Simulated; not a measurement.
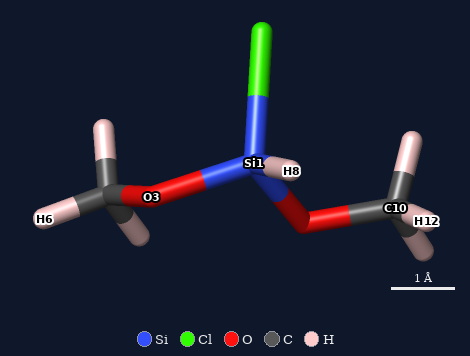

*The structure as given in the input (stick view, seen at a tilt; atoms are numbered from 1 in the order of the input).*

Bond lengths as drawn: Cl–Si 2.15 Å, C–H 1.12 Å, C–O 1.48 Å, H–Si 1.47 Å and O–Si 1.72 to 1.73 Å.

## C2H7ClO2Si: molecular dynamics (part 1 of 4)

The run: molecular dynamics of C2H7ClO2Si. Method and program: RKS revPBE/STO-3G.

It belongs to a series of runs on one base structure; here: dynamics from the start. Figures and captions count atoms from 1; the log counts them from 0 in places.

### Input file
```yaml
crystal:
  periodic: [false, false, false]
  atoms:
    - { symbol: Si, position_ang: [0.065357, -0.316673, 0.008006] }
    - { symbol: Cl, position_ang: [0.552092, -0.253594, 2.106147] }
    - { symbol: O, position_ang: [1.422726, 0.052238, -0.975326] }
    - { symbol: C, position_ang: [2.488455, -0.973813, -0.851499] }
    - { symbol: H, position_ang: [2.15302, -1.997599, -1.159824] }
    - { symbol: H, position_ang: [3.311044, -0.658856, -1.53624] }
    - { symbol: H, position_ang: [2.907121, -1.041177, 0.185779] }
    - { symbol: H, position_ang: [-0.920722, 0.741024, -0.227178] }
    - { symbol: O, position_ang: [-0.470364, -1.908327, -0.403549] }
    - { symbol: C, position_ang: [-1.769407, -2.209536, 0.241552] }
    - { symbol: H, position_ang: [-1.70493, -2.24088, 1.360164] }
    - { symbol: H, position_ang: [-2.583246, -1.489717, -0.036888] }
    - { symbol: H, position_ang: [-2.074245, -3.222591, -0.112743] }
basis:
  gaussian: { orbitals: STO-3G }
hamiltonian:
  xc: revpbe
md:
  timestep: 0.5
  n_steps: 150
  ensemble: nvt_nose_hoover
  temperature: 1000.0
  initial_velocities: maxwell_boltzmann
  seed: 440541
  nose_hoover: { tau: 100.0, chain_length: 1 }
```

Machine: 1 thread of AMD EPYC (Zen 3), 24 GiB of memory available, shared host.

Run as:
```bash
dft run input.yaml --threads 1 --pin off --max-ram 2048MiB --backend cpu --events-out ev --progress --plain --runs-dir out
```

### Output
```
Engine: dft, x86_64-unknown-linux-gnu
Functional definition: revPBE
  parameter kappa = 1.245
  parameter beta = 0.06672455060314922
  exchange = pbe_x(kappa = kappa, mu = beta*pi^2/3)
  correlation = pbe_c(beta = beta)
641 factors; integrals over basis functions are off by at most 8.3e-6 eV
mean field evaluation 1: about -26365.6435 eV, gradient 3.2e1 eV
mean field evaluation 2: about -26360.1587 eV, gradient 5.5e1 eV
mean field evaluation 4: about -26369.3289 eV, gradient 2.0e0 eV
mean field evaluation 8: about -26369.2209 eV, gradient 1.2e-1 eV
mean field evaluation 16: about -26369.2209 eV, gradient 3.5e-5 eV
mean field -26369.22093056 eV, -969.0509954983 hartree, gradient 3.5e-5 eV, S^2 0.000000; 0 other end points of the search recorded, 0 dependent functions left out
the calculation of the forces begins
reference -26369.22096421 eV, -969.0509967349 hartree; 33, 33 occupied and 12, 12 virtual orbitals, 641 factors
md step     0: t =     0.00 fs  T =  1000.0 K  F+E_penalty+E_count = -26369.22093056 eV  E_kin = 1.421860 eV  conserved = -26367.79907057 eV  (24 SCF iters)
these checks for a lower state are left out or cut short: starts, cluster_reference, orbital_swaps, neighbouring_geometries, increment
641 factors; integrals over basis functions are off by at most 7.8e-6 eV
mean field -26369.17143856 eV, -969.0491767008 hartree, gradient 1.3e-5 eV, S^2 0.000000; 0 other end points of the search recorded, 0 dependent functions left out
the calculation of the forces begins
reference -26369.17147228 eV, -969.0491779400 hartree; 33, 33 occupied and 12, 12 virtual orbitals, 641 factors
md step     1: t =     0.50 fs  T =   965.5 K  F+E_penalty+E_count = -26369.17143856 eV  E_kin = 1.372875 eV  conserved = -26367.79856391 eV  (27 SCF iters)
[... from here on the SCF iterations and repeated set-up lines of each step are left out, up to the last step ...]
md step     2: t =     1.00 fs  T =   871.8 K  F+E_penalty+E_count = -26369.03557061 eV  E_kin = 1.239560 eV  conserved = -26367.79601375 eV  (27 SCF iters)
md step     3: t =     1.50 fs  T =   747.4 K  F+E_penalty+E_count = -26368.85491084 eV  E_kin = 1.062750 eV  conserved = -26367.79217379 eV  (28 SCF iters)
md step     4: t =     2.00 fs  T =   633.6 K  F+E_penalty+E_count = -26368.68962642 eV  E_kin = 0.900839 eV  conserved = -26367.78882157 eV  (27 SCF iters)
md step     5: t =     2.50 fs  T =   565.2 K  F+E_penalty+E_count = -26368.59136666 eV  E_kin = 0.803670 eV  conserved = -26367.78776378 eV  (27 SCF iters)
md step     6: t =     3.00 fs  T =   553.8 K  F+E_penalty+E_count = -26368.57666038 eV  E_kin = 0.787407 eV  conserved = -26367.78936953 eV  (27 SCF iters)
md step     7: t =     3.50 fs  T =   583.2 K  F+E_penalty+E_count = -26368.62136203 eV  E_kin = 0.829238 eV  conserved = -26367.79230730 eV  (28 SCF iters)
md step     8: t =     4.00 fs  T =   622.6 K  F+E_penalty+E_count = -26368.67982265 eV  E_kin = 0.885277 eV  conserved = -26367.79481727 eV  (28 SCF iters)
md step     9: t =     4.50 fs  T =   644.0 K  F+E_penalty+E_count = -26368.71124236 eV  E_kin = 0.915675 eV  conserved = -26367.79595046 eV  (28 SCF iters)
md step    10: t =     5.00 fs  T =   632.9 K  F+E_penalty+E_count = -26368.69514855 eV  E_kin = 0.899942 eV  conserved = -26367.79571736 eV  (27 SCF iters)
md step    11: t =     5.50 fs  T =   589.9 K  F+E_penalty+E_count = -26368.63264346 eV  E_kin = 0.838716 eV  conserved = -26367.79457651 eV  (27 SCF iters)
md step    12: t =     6.00 fs  T =   526.0 K  F+E_penalty+E_count = -26368.54014409 eV  E_kin = 0.747945 eV  conserved = -26367.79299061 eV  (28 SCF iters)
md step    13: t =     6.50 fs  T =   458.4 K  F+E_penalty+E_count = -26368.44217341 eV  E_kin = 0.651796 eV  conserved = -26367.79131117 eV  (29 SCF iters)
md step    14: t =     7.00 fs  T =   405.5 K  F+E_penalty+E_count = -26368.36533751 eV  E_kin = 0.576548 eV  conserved = -26367.78986433 eV  (29 SCF iters)
md step    15: t =     7.50 fs  T =   383.1 K  F+E_penalty+E_count = -26368.33259495 eV  E_kin = 0.544779 eV  conserved = -26367.78903635 eV  (29 SCF iters)
md step    16: t =     8.00 fs  T =   400.3 K  F+E_penalty+E_count = -26368.35693369 eV  E_kin = 0.569128 eV  conserved = -26367.78918815 eV  (29 SCF iters)
md step    17: t =     8.50 fs  T =   455.0 K  F+E_penalty+E_count = -26368.43584111 eV  E_kin = 0.646982 eV  conserved = -26367.79043663 eV  (25 SCF iters)
md step    18: t =     9.00 fs  T =   533.8 K  F+E_penalty+E_count = -26368.54972930 eV  E_kin = 0.759042 eV  conserved = -26367.79250961 eV  (27 SCF iters)
md step    19: t =     9.50 fs  T =   614.4 K  F+E_penalty+E_count = -26368.66634199 eV  E_kin = 0.873644 eV  conserved = -26367.79482360 eV  (28 SCF iters)
md step    20: t =    10.00 fs  T =   672.2 K  F+E_penalty+E_count = -26368.74998136 eV  E_kin = 0.955774 eV  conserved = -26367.79669033 eV  (27 SCF iters)
md step    21: t =    10.50 fs  T =   687.8 K  F+E_penalty+E_count = -26368.77248281 eV  E_kin = 0.977889 eV  conserved = -26367.79746986 eV  (28 SCF iters)
md step    22: t =    11.00 fs  T =   654.0 K  F+E_penalty+E_count = -26368.72330952 eV  E_kin = 0.929890 eV  conserved = -26367.79669865 eV  (27 SCF iters)
md step    23: t =    11.50 fs  T =   580.7 K  F+E_penalty+E_count = -26368.61634730 eV  E_kin = 0.825654 eV  conserved = -26367.79435919 eV  (27 SCF iters)
md step    24: t =    12.00 fs  T =   493.7 K  F+E_penalty+E_count = -26368.48925141 eV  E_kin = 0.702041 eV  conserved = -26367.79122862 eV  (27 SCF iters)
md step    25: t =    12.50 fs  T =   426.4 K  F+E_penalty+E_count = -26368.39075208 eV  E_kin = 0.606269 eV  conserved = -26367.78881901 eV  (27 SCF iters)
md step    26: t =    13.00 fs  T =   403.6 K  F+E_penalty+E_count = -26368.35771157 eV  E_kin = 0.573851 eV  conserved = -26367.78849994 eV  (28 SCF iters)
md step    27: t =    13.50 fs  T =   428.7 K  F+E_penalty+E_count = -26368.39500847 eV  E_kin = 0.609587 eV  conserved = -26367.79038316 eV  (28 SCF iters)
md step    28: t =    14.00 fs  T =   482.5 K  F+E_penalty+E_count = -26368.47387645 eV  E_kin = 0.685989 eV  conserved = -26367.79322144 eV  (28 SCF iters)
md step    29: t =    14.50 fs  T =   534.8 K  F+E_penalty+E_count = -26368.55008980 eV  E_kin = 0.760387 eV  conserved = -26367.79547009 eV  (27 SCF iters)
md step    30: t =    15.00 fs  T =   560.7 K  F+E_penalty+E_count = -26368.58722035 eV  E_kin = 0.797176 eV  conserved = -26367.79629575 eV  (28 SCF iters)
md step    31: t =    15.50 fs  T =   549.4 K  F+E_penalty+E_count = -26368.57014777 eV  E_kin = 0.781177 eV  conserved = -26367.79573091 eV  (28 SCF iters)
md step    32: t =    16.00 fs  T =   505.5 K  F+E_penalty+E_count = -26368.50569664 eV  E_kin = 0.718701 eV  conserved = -26367.79425590 eV  (28 SCF iters)
md step    33: t =    16.50 fs  T =   443.9 K  F+E_penalty+E_count = -26368.41584760 eV  E_kin = 0.631170 eV  conserved = -26367.79240485 eV  (28 SCF iters)
md step    34: t =    17.00 fs  T =   384.6 K  F+E_penalty+E_count = -26368.32935938 eV  E_kin = 0.546878 eV  conserved = -26367.79063201 eV  (27 SCF iters)
md step    35: t =    17.50 fs  T =   347.0 K  F+E_penalty+E_count = -26368.27420009 eV  E_kin = 0.493397 eV  conserved = -26367.78934368 eV  (28 SCF iters)
md step    36: t =    18.00 fs  T =   345.1 K  F+E_penalty+E_count = -26368.27068941 eV  E_kin = 0.490695 eV  conserved = -26367.78892087 eV  (26 SCF iters)
md step    37: t =    18.50 fs  T =   383.4 K  F+E_penalty+E_count = -26368.32539031 eV  E_kin = 0.545147 eV  conserved = -26367.78959178 eV  (29 SCF iters)
md step    38: t =    19.00 fs  T =   454.5 K  F+E_penalty+E_count = -26368.42767550 eV  E_kin = 0.646276 eV  conserved = -26367.79125308 eV  (28 SCF iters)
md step    39: t =    19.50 fs  T =   540.5 K  F+E_penalty+E_count = -26368.55151166 eV  E_kin = 0.768544 eV  conserved = -26367.79343893 eV  (28 SCF iters)
md step    40: t =    20.00 fs  T =   617.8 K  F+E_penalty+E_count = -26368.66279152 eV  E_kin = 0.878496 eV  conserved = -26367.79550516 eV  (27 SCF iters)
md step    41: t =    20.50 fs  T =   664.4 K  F+E_penalty+E_count = -26368.72949327 eV  E_kin = 0.944680 eV  conserved = -26367.79685800 eV  (28 SCF iters)
md step    42: t =    21.00 fs  T =   666.1 K  F+E_penalty+E_count = -26368.73119495 eV  E_kin = 0.947048 eV  conserved = -26367.79707358 eV  (28 SCF iters)
md step    43: t =    21.50 fs  T =   621.5 K  F+E_penalty+E_count = -26368.66585789 eV  E_kin = 0.883703 eV  conserved = -26367.79595045 eV  (27 SCF iters)
md step    44: t =    22.00 fs  T =   544.1 K  F+E_penalty+E_count = -26368.55268198 eV  E_kin = 0.773632 eV  conserved = -26367.79364754 eV  (28 SCF iters)
md step    45: t =    22.50 fs  T =   459.5 K  F+E_penalty+E_count = -26368.42890755 eV  E_kin = 0.653327 eV  conserved = -26367.79088544 eV  (28 SCF iters)
md step    46: t =    23.00 fs  T =   397.4 K  F+E_penalty+E_count = -26368.33799351 eV  E_kin = 0.565023 eV  conserved = -26367.78889571 eV  (28 SCF iters)
md step    47: t =    23.50 fs  T =   378.7 K  F+E_penalty+E_count = -26368.31070694 eV  E_kin = 0.538436 eV  conserved = -26367.78877485 eV  (28 SCF iters)
md step    48: t =    24.00 fs  T =   404.8 K  F+E_penalty+E_count = -26368.34900386 eV  E_kin = 0.575535 eV  conserved = -26367.79057350 eV  (29 SCF iters)
md step    49: t =    24.50 fs  T =   457.2 K  F+E_penalty+E_count = -26368.42546840 eV  E_kin = 0.650101 eV  conserved = -26367.79315151 eV  (28 SCF iters)
md step    50: t =    25.00 fs  T =   508.9 K  F+E_penalty+E_count = -26368.50012826 eV  E_kin = 0.723615 eV  conserved = -26367.79507824 eV  (28 SCF iters)
md step    51: t =    25.50 fs  T =   538.5 K  F+E_penalty+E_count = -26368.54187994 eV  E_kin = 0.765685 eV  conserved = -26367.79562411 eV  (27 SCF iters)
md step    52: t =    26.00 fs  T =   538.4 K  F+E_penalty+E_count = -26368.54016948 eV  E_kin = 0.765544 eV  conserved = -26367.79496110 eV  (28 SCF iters)
md step    53: t =    26.50 fs  T =   514.0 K  F+E_penalty+E_count = -26368.50332612 eV  E_kin = 0.730853 eV  conserved = -26367.79371129 eV  (28 SCF iters)
md step    54: t =    27.00 fs  T =   477.8 K  F+E_penalty+E_count = -26368.44968920 eV  E_kin = 0.679386 eV  conserved = -26367.79240948 eV  (28 SCF iters)
md step    55: t =    27.50 fs  T =   443.7 K  F+E_penalty+E_count = -26368.39932036 eV  E_kin = 0.630940 eV  conserved = -26367.79131060 eV  (25 SCF iters)
md step    56: t =    28.00 fs  T =   423.8 K  F+E_penalty+E_count = -26368.36947078 eV  E_kin = 0.602654 eV  conserved = -26367.79053901 eV  (28 SCF iters)
md step    57: t =    28.50 fs  T =   426.4 K  F+E_penalty+E_count = -26368.37205797 eV  E_kin = 0.606301 eV  conserved = -26367.79027423 eV  (27 SCF iters)
md step    58: t =    29.00 fs  T =   453.9 K  F+E_penalty+E_count = -26368.41076321 eV  E_kin = 0.645417 eV  conserved = -26367.79070326 eV  (28 SCF iters)
md step    59: t =    29.50 fs  T =   501.4 K  F+E_penalty+E_count = -26368.47842006 eV  E_kin = 0.712893 eV  conserved = -26367.79181470 eV  (28 SCF iters)
md step    60: t =    30.00 fs  T =   556.7 K  F+E_penalty+E_count = -26368.55745718 eV  E_kin = 0.791484 eV  conserved = -26367.79330945 eV  (28 SCF iters)
md step    61: t =    30.50 fs  T =   603.7 K  F+E_penalty+E_count = -26368.62463696 eV  E_kin = 0.858430 eV  conserved = -26367.79471242 eV  (27 SCF iters)
md step    62: t =    31.00 fs  T =   627.8 K  F+E_penalty+E_count = -26368.65846017 eV  E_kin = 0.892659 eV  conserved = -26367.79556470 eV  (27 SCF iters)
md step    63: t =    31.50 fs  T =   620.2 K  F+E_penalty+E_count = -26368.64639164 eV  E_kin = 0.881893 eV  conserved = -26367.79555367 eV  (27 SCF iters)
md step    64: t =    32.00 fs  T =   582.0 K  F+E_penalty+E_count = -26368.58974002 eV  E_kin = 0.827462 eV  conserved = -26367.79459263 eV  (27 SCF iters)
md step    65: t =    32.50 fs  T =   524.2 K  F+E_penalty+E_count = -26368.50479453 eV  E_kin = 0.745382 eV  conserved = -26367.79290381 eV  (27 SCF iters)
md step    66: t =    33.00 fs  T =   465.9 K  F+E_penalty+E_count = -26368.41894434 eV  E_kin = 0.662419 eV  conserved = -26367.79108508 eV  (27 SCF iters)
md step    67: t =    33.50 fs  T =   426.6 K  F+E_penalty+E_count = -26368.36104672 eV  E_kin = 0.606591 eV  conserved = -26367.78999653 eV  (28 SCF iters)
md step    68: t =    34.00 fs  T =   418.1 K  F+E_penalty+E_count = -26368.34822791 eV  E_kin = 0.594416 eV  conserved = -26367.79029799 eV  (27 SCF iters)
md step    69: t =    34.50 fs  T =   437.3 K  F+E_penalty+E_count = -26368.37623634 eV  E_kin = 0.621845 eV  conserved = -26367.79185263 eV  (28 SCF iters)
md step    70: t =    35.00 fs  T =   468.8 K  F+E_penalty+E_count = -26368.42170976 eV  E_kin = 0.666547 eV  conserved = -26367.79367515 eV  (28 SCF iters)
md step    71: t =    35.50 fs  T =   493.5 K  F+E_penalty+E_count = -26368.45677143 eV  E_kin = 0.701759 eV  conserved = -26367.79465998 eV  (27 SCF iters)
md step    72: t =    36.00 fs  T =   500.7 K  F+E_penalty+E_count = -26368.46545578 eV  E_kin = 0.711878 eV  conserved = -26367.79441463 eV  (27 SCF iters)
md step    73: t =    36.50 fs  T =   491.3 K  F+E_penalty+E_count = -26368.44997486 eV  E_kin = 0.698617 eV  conserved = -26367.79340022 eV  (27 SCF iters)
md step    74: t =    37.00 fs  T =   475.0 K  F+E_penalty+E_count = -26368.42454020 eV  E_kin = 0.675424 eV  conserved = -26367.79234993 eV  (24 SCF iters)
md step    75: t =    37.50 fs  T =   462.4 K  F+E_penalty+E_count = -26368.40477331 eV  E_kin = 0.657536 eV  conserved = -26367.79164340 eV  (27 SCF iters)
md step    76: t =    38.00 fs  T =   461.3 K  F+E_penalty+E_count = -26368.40163720 eV  E_kin = 0.655966 eV  conserved = -26367.79125174 eV  (27 SCF iters)
md step    77: t =    38.50 fs  T =   476.0 K  F+E_penalty+E_count = -26368.42111386 eV  E_kin = 0.676792 eV  conserved = -26367.79111098 eV  (27 SCF iters)
md step    78: t =    39.00 fs  T =   507.4 K  F+E_penalty+E_count = -26368.46476482 eV  E_kin = 0.721506 eV  conserved = -26367.79133459 eV  (28 SCF iters)
md step    79: t =    39.50 fs  T =   552.6 K  F+E_penalty+E_count = -26368.52821754 eV  E_kin = 0.785660 eV  conserved = -26367.79203841 eV  (28 SCF iters)
md step    80: t =    40.00 fs  T =   603.3 K  F+E_penalty+E_count = -26368.59983533 eV  E_kin = 0.857781 eV  conserved = -26367.79308616 eV  (28 SCF iters)
md step    81: t =    40.50 fs  T =   648.2 K  F+E_penalty+E_count = -26368.66300710 eV  E_kin = 0.921646 eV  conserved = -26367.79408920 eV  (27 SCF iters)
md step    82: t =    41.00 fs  T =   676.6 K  F+E_penalty+E_count = -26368.70206614 eV  E_kin = 0.961965 eV  conserved = -26367.79464180 eV  (27 SCF iters)
md step    83: t =    41.50 fs  T =   682.4 K  F+E_penalty+E_count = -26368.70843543 eV  E_kin = 0.970283 eV  conserved = -26367.79456834 eV  (27 SCF iters)
md step    84: t =    42.00 fs  T =   666.5 K  F+E_penalty+E_count = -26368.68335569 eV  E_kin = 0.947647 eV  conserved = -26367.79400069 eV  (27 SCF iters)
md step    85: t =    42.50 fs  T =   635.1 K  F+E_penalty+E_count = -26368.63610265 eV  E_kin = 0.903010 eV  conserved = -26367.79321129 eV  (27 SCF iters)
md step    86: t =    43.00 fs  T =   597.3 K  F+E_penalty+E_count = -26368.57988078 eV  E_kin = 0.849336 eV  conserved = -26367.79240771 eV  (27 SCF iters)
md step    87: t =    43.50 fs  T =   562.8 K  F+E_penalty+E_count = -26368.52835100 eV  E_kin = 0.800157 eV  conserved = -26367.79171652 eV  (27 SCF iters)
md step    88: t =    44.00 fs  T =   539.3 K  F+E_penalty+E_count = -26368.49303937 eV  E_kin = 0.766777 eV  conserved = -26367.79137847 eV  (27 SCF iters)
md step    89: t =    44.50 fs  T =   530.5 K  F+E_penalty+E_count = -26368.47936202 eV  E_kin = 0.754317 eV  conserved = -26367.79172551 eV  (27 SCF iters)
md step    90: t =    45.00 fs  T =   532.8 K  F+E_penalty+E_count = -26368.48204966 eV  E_kin = 0.757553 eV  conserved = -26367.79274958 eV  (27 SCF iters)
md step    91: t =    45.50 fs  T =   535.8 K  F+E_penalty+E_count = -26368.48586390 eV  E_kin = 0.761899 eV  conserved = -26367.79381495 eV  (27 SCF iters)
md step    92: t =    46.00 fs  T =   529.2 K  F+E_penalty+E_count = -26368.47511189 eV  E_kin = 0.752480 eV  conserved = -26367.79409247 eV  (24 SCF iters)
md step    93: t =    46.50 fs  T =   510.1 K  F+E_penalty+E_count = -26368.44557445 eV  E_kin = 0.725253 eV  conserved = -26367.79337099 eV  (27 SCF iters)
```

Timing: the revPBE/STO-3G dynamics run behind this (13 atoms in its input) took 5.9 min of wall time on one thread of AMD EPYC 7B13 (Zen 3). The machine was shared, and the program was a development build.
